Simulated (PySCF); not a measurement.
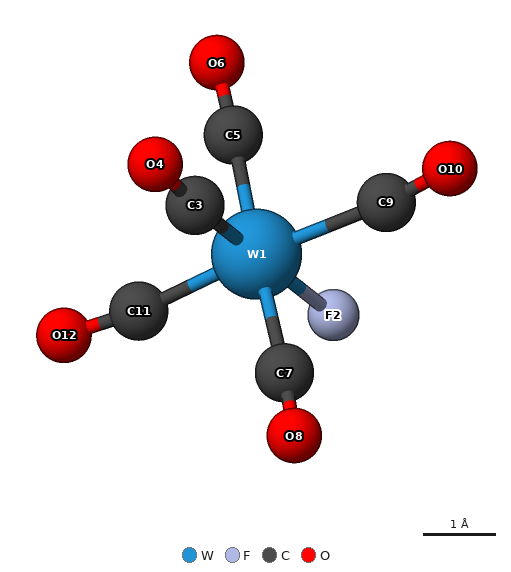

This is the input geometry for a relaxation of WC5O5F (charge −1). The picture is a ball-and-stick view, seen at a tilt.

The start comes from GFN2-xTB. Its atoms were then displaced at random by about 0.03 Å.

Level of theory: PBE0-D3(BJ)/def2-SVP geometry optimisation, gas phase in PySCF.

```xyz
12

W     0.0621   -0.0756    0.3234
F    -0.0196   -0.0168    2.4655
C    -0.0548   -0.0026   -1.6777
O     0.1089    0.0124   -2.8243
C     1.9897   -0.0151    0.2492
O     3.1300    0.0175    0.1322
C    -1.9674   -0.0132    0.2734
O    -3.0929    0.0025    0.1127
C    -0.0156    2.0145    0.3442
O    -0.0302    3.1357    0.1831
C    -0.0199   -2.0046    0.3057
O     0.0252   -3.1375    0.1636
```

### Where does the relaxation end?

After 8 geometry steps the energy has fallen by 15.7 kcal/mol. The largest moves after the best rigid fit, 0.11 Å, are those of W1 and C3. Largest moves by element: W 0.11 Å, C 0.11 Å, O 0.11 Å, F 0.02 Å. Among the contacts that change: W1–C11 1.931 → 2.061 Å, W1–F2 2.145 → 2.059 Å, W1–C9 2.092 → 2.060 Å, W1–C7 2.031 → 2.059 Å. Among the angles between lasting bonds that change: W1–C3–O4 168.5° → 179.8°, F2–W1–C3 173.4° → 179.8°, F2–W1–C9 87.8° → 92.6°.

Final geometry:

```xyz
12

W     0.0066   -0.0077    0.3892
F    -0.0100   -0.0229    2.4483
C     0.0196    0.0018   -1.5988
O     0.0263    0.0044   -2.7668
C     2.0632    0.0010    0.2766
O     3.2020    0.0056    0.0913
C    -2.0474   -0.0160    0.2534
O    -3.1851   -0.0196    0.0612
C     0.0011    2.0504    0.3107
O     0.0003    3.1946    0.1664
C     0.0167   -2.0662    0.2901
O     0.0222   -3.2082    0.1294
```

The end point in the same view:

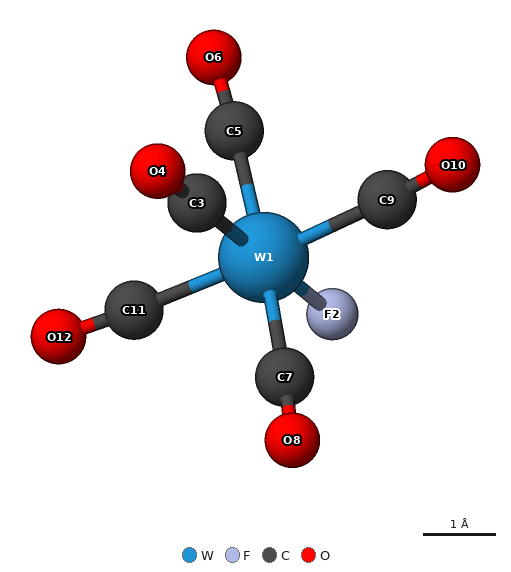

Limits of the set-up: the basis has no diffuse functions, which an anion needs.

Timing: the PBE0-D3(BJ)/def2-SVP geometry optimisation behind this (12 atoms in its input) took 6.3 min on one thread of Arm Neoverse N1, with a peak memory of 0.81 GiB. The host was shared with other jobs.
